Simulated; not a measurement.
# Converging the smearing width for random diamond-structure alloy of Si and Ge in a Python loop

A convergence test: the same geometry at several values of the smearing width.

Program: an electronic-structure code. Level of theory: Kohn-Sham DFT, PBE, PAW set soft_1, plane waves. Results are calculated unless marked as measured.

## Step 1: The structure

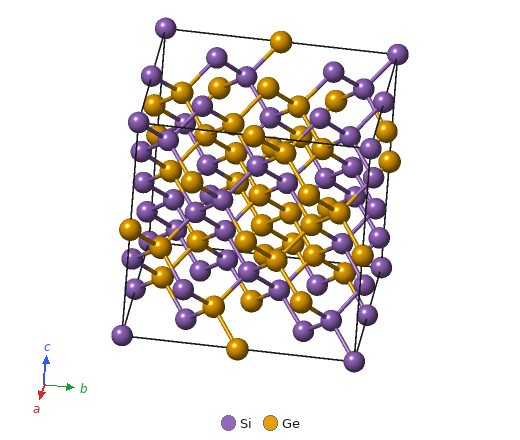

The starting structure, seen slightly off an axis (silicon purple, germanium orange). Bonds to atoms that aren't drawn are left out. Some periodic images of atoms are drawn too.

The cell holds 64 atoms: 33 Si and 31 Ge. Cell: a = 11.082 Å, b = 11.082 Å, c = 11.082 Å, α = 90.0°, β = 90.0°, γ = 90.0°. Diamond-structure Si, 2 x 2 x 2 conventional cells, 31 of 64 Si sites given to Ge at random (x = 0.484), lattice by Vegard's rule (a = 5.541 A); minimised with a classical potential.

## Step 2: Running it

The structure comes from a classical simulation and is read from a file. Only Γ is sampled; the cell is 11.0 Å or more across in its periodic directions. The PAW files are read from a folder beside the script (unnamed code's set soft_1), and the density starts from superposed atoms. The narrowest smearing is the reference; the free energy moves with the width through its entropy term.

POSCAR reads:

```
Si33Ge31
1.0
  11.0820 0.0000 0.0000
  0.0000 11.0820 0.0000
  0.0000 0.0000 11.0820
Ge Si
31 33
Direct
  0.12489 0.36970 0.37452
  0.00275 0.00123 0.49943
  0.99950 0.24914 0.75061
  0.24863 0.99862 0.74895
  0.37408 0.12431 0.87846
  0.37199 0.37383 0.62461
  0.00052 0.49784 0.99823
  0.12610 0.62714 0.12278
  0.99975 0.75448 0.24911
  0.25137 0.49834 0.24883
  0.37530 0.62709 0.37622
  0.37345 0.87782 0.12353
  0.99828 0.49744 0.50123
  0.12773 0.62565 0.62536
  0.00114 0.75214 0.75278
  0.37269 0.62604 0.87510
  0.62656 0.12267 0.12376
  0.49902 0.24935 0.25185
  0.87365 0.12590 0.37284
  0.87372 0.37204 0.12583
  0.62650 0.12269 0.62276
  0.50019 0.24898 0.75026
  0.62882 0.37470 0.87529
  0.50087 0.50025 0.00313
  0.50298 0.75191 0.24919
  0.87251 0.62424 0.37303
  0.50290 0.49956 0.50067
  0.50167 0.75259 0.74878
  0.87113 0.62550 0.87535
  0.74636 0.75136 0.50028
  0.87379 0.87766 0.62700
  0.99986 0.00077 0.00114
  0.12467 0.12414 0.12452
  0.00099 0.24667 0.24730
  0.24860 0.00279 0.25047
  0.37333 0.12268 0.37630
  0.24792 0.25008 0.00258
  0.37433 0.37226 0.12411
  0.12609 0.12637 0.62441
  0.12756 0.37308 0.87517
  0.25019 0.24542 0.49972
  0.12849 0.87665 0.37449
  0.24855 0.75349 0.99813
  0.12395 0.87723 0.87864
  0.24865 0.49799 0.75180
  0.25059 0.75373 0.49964
  0.37564 0.87598 0.62169
  0.50168 0.99856 0.99869
  0.62739 0.37468 0.37471
  0.75006 0.99739 0.24962
  0.75250 0.24661 0.99849
  0.49845 0.99898 0.49754
  0.75001 0.00089 0.75421
  0.87546 0.12252 0.87687
  0.75016 0.25220 0.49916
  0.87159 0.37385 0.62601
  0.62837 0.62595 0.12562
  0.62453 0.87892 0.37464
  0.74717 0.49861 0.24885
  0.74832 0.75261 0.00196
  0.87337 0.87787 0.12287
  0.62610 0.62410 0.62689
  0.62669 0.87664 0.87673
  0.74993 0.50009 0.74725
```

converge.py reads:

```python
import time
import warnings
import numpy as np
from ase.io import read
import dft as az

warnings.simplefilter("ignore", az.DeckWarning)
atoms = read("POSCAR")
print(atoms.get_chemical_formula(), "-", len(atoms), "atoms; cell", atoms.cell.cellpar().round(3))

base = (
    az.Crystal.from_ase(atoms)
    .calculation()
    .functional("pbe")
    .pseudopotentials("paw", paw={"folder": "./paw"}, xc_functional="pbe")
    .basis(420)
    .kpoints(1, 1, 1)
    .forces()
    .band_table()
)

def gap_of(report):
    e = np.concatenate(report["eigenvalues_ev"]); f = np.concatenate(report["occupations"])
    f = f / f.max()  # a half-filled level counts on both sides, so the gap is then zero
    return e[f > 0.3].max(), e[f < 0.7].min()

rows = []
for width in [0.5, 0.3, 0.2, 0.1, 0.05, 0.02]:
    start = time.time()
    try:
        r = base.occupations("gaussian", width=width).run(threads=4).report
    except az.DftError as error:
        print(width, 'failed:', str(error)[:110])
        continue
    homo, lumo = gap_of(r)
    rows.append((width, r['free_energy_ev'] / len(atoms), np.array(r['forces_ev_ang']), max(lumo - homo, 0), np.nan, r['n_iterations'], time.time() - start))
    print(width, f"F = {r['free_energy_ev']:.4f} eV, {r['n_iterations']} iterations, {time.time() - start:.0f} s", flush=True)

ref = rows[-1]
scale = np.sqrt(np.mean(ref[2] ** 2))
print(f"r.m.s. force of the reference: {scale:.3f} eV/A")
print("   width  dE (meV/atom)  dF rms (meV/A)  dF (%)  gap (eV)  iter  time (s)")
for name, e, f, gap, p, n, t in rows:
    df = np.sqrt(np.mean((f - ref[2]) ** 2))
    print(f"{str(name):>8s} {1000 * (e - ref[1]):14.2f} {1000 * df:15.2f} {100 * df / scale:7.2f} {gap:9.3f} {n:5d} {t:9.1f}")
```

Started as:

```sh
$ python converge.py
```

Log:

```text
Ge31Si33 - 64 atoms; cell [11.082 11.082 11.082 90.    90.    90.   ]
0.5 F = -154118.0190 eV, 10 iterations, 13 s
0.3 F = -154117.4772 eV, 10 iterations, 12 s
0.2 F = -154117.3572 eV, 10 iterations, 11 s
0.1 F = -154117.3298 eV, 10 iterations, 11 s
0.05 F = -154117.3297 eV, 10 iterations, 12 s
0.02 F = -154117.3297 eV, 10 iterations, 12 s
r.m.s. force of the reference: 0.057 eV/A
   width  dE (meV/atom)  dF rms (meV/A)  dF (%)  gap (eV)  iter  time (s)
     0.5         -10.77           43.76   76.18     0.449    10      13.3
     0.3          -2.30           29.72   51.75     0.441    10      11.5
     0.2          -0.43           13.56   23.60     0.433    10      11.3
     0.1          -0.00            0.29    0.50     0.425    10      11.3
    0.05          -0.00            0.00    0.00     0.424    10      11.9
    0.02           0.00            0.00    0.00     0.424    10      12.0
```

The job ended after 72 s (4 threads of Arm Neoverse V2, shared host; peak memory 1.7 GiB).

## Step 3: Looking at the results

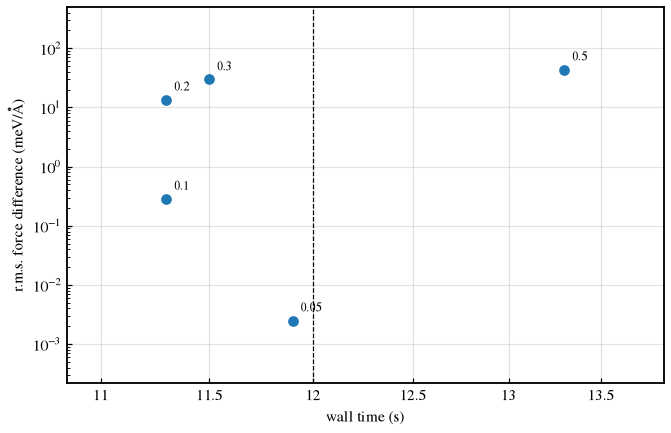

Force difference against time; the dashed line is the time of the reference run (0.02).

## Step 4: What came out

| Property | Result |
| --- | --- |
| reference run | 0.02, 12 s |
| r.m.s. force component of the reference | 0.0574 eV/Å |
| largest r.m.s. force difference | 43.8 meV/Å (0.5) |
| smallest r.m.s. force difference | 0.00250 meV/Å (0.05) |
| energy differences | -10.8 to 0 meV/atom |

Widths up to 0.1 eV keep the forces within 1 % of those at the narrowest. That holds here because a gap keeps the occupations nearly whole; it need not in a metal. The k-sampling is coarse for a crystal this narrow and wasn't tested: gaps can be off by tenths of an eV or more and small forces by their own size; differences on the same mesh are the more reliable part, a hybrid's apart.

[Logs are printed without paths, hosts, clocks, repeated set-up lines and the standing remarks that a program may print on its own settings, such as how far it seeks lower states.]

[Hosts, paths, dates, database ids (printed as entryN), source tags and the programs' standing remarks are cut or masked in the printed files.]

[Scripts of this kind were picked in part by their result: those with far moves, changed bonds, near-zero gaps or large misses at database cells are mostly left out.]
